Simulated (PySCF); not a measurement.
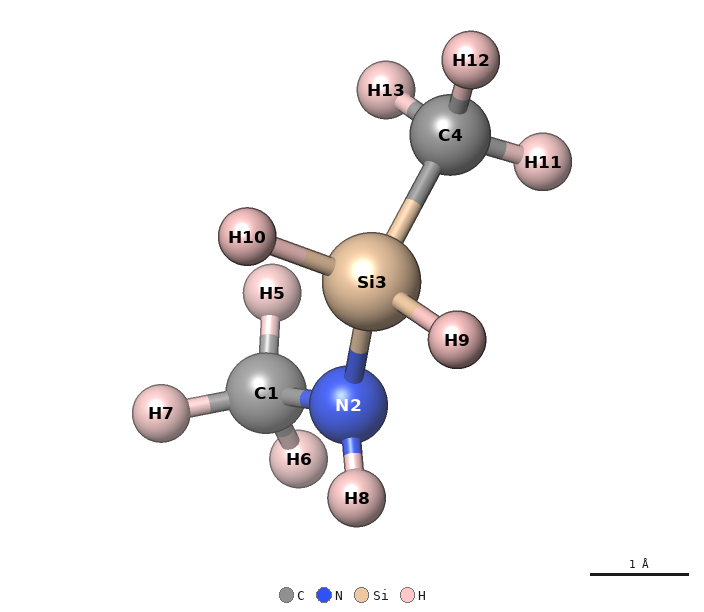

Orthographic view. Depth is shown by fading: the farther an atom, the more it takes the colour of the background. The computed structure is the end point of a PBE0-D3(BJ)/def2-SVP optimisation. No frequency run is at hand to confirm it as a minimum.

Give the geometry as a Z-matrix, atoms in numerical order, with these reference atoms: 2 to 1; 3 to 2, 1; 4 to 3, 2, 1; 5 to 1, 2, 3; 6 to 1, 5, 2; 7 to 1, 5, 6; 8 to 2, 1, 5; 9 to 3, 2, 8; 10 to 3, 9, 2; 11 to 4, 3, 9; 12 to 4, 11, 3; 13 to 4, 11, 12.

```
C  
N    1   1.442
Si   2   1.736   1   124.2
C    3   1.875   2   111.0   1   -62.5
H    1   1.102   2   110.1   3    36.2
H    1   1.103   5   106.3   2  -120.8
H    1   1.109   5   106.8   6  -114.5
H    2   1.014   1   113.6   5  -172.2
H    3   1.496   2   105.6   8    25.8
H    3   1.507   9   107.6   2   122.0
H    4   1.101   3   110.8   9    61.6
H    4   1.101  11   108.6   3   121.4
H    4   1.102  11   108.1  12   116.2
```

Time and hardware: the PBE0-D3(BJ)/def2-SVP geometry optimisation behind this (13 atoms in its input) took 35 s on one thread of Arm Neoverse V1, with a peak memory of 0.43 GiB. The host was shared with other jobs.
